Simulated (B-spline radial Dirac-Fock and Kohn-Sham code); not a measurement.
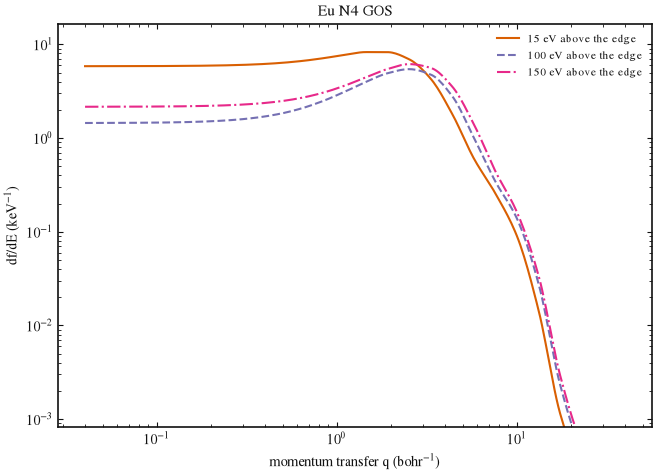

The generalised oscillator strength of one subshell against momentum transfer, at the energies in the key. It refers to neutral europium, N4 (4d3/2) edge at 133.0 eV. Level of theory: first Born approximation, a Dirac–Hartree–Slater potential with a Latter tail, continuum alone (no white lines); calculated with a B-spline radial code.

Question: What is the optical limit 150 eV above the edge?

Answer: 2.16 keV⁻¹.

Question: Is there a maximum at finite q at 150 eV above the edge?

Answer: Yes, 6.15 keV⁻¹ near q = 2.5 bohr⁻¹.
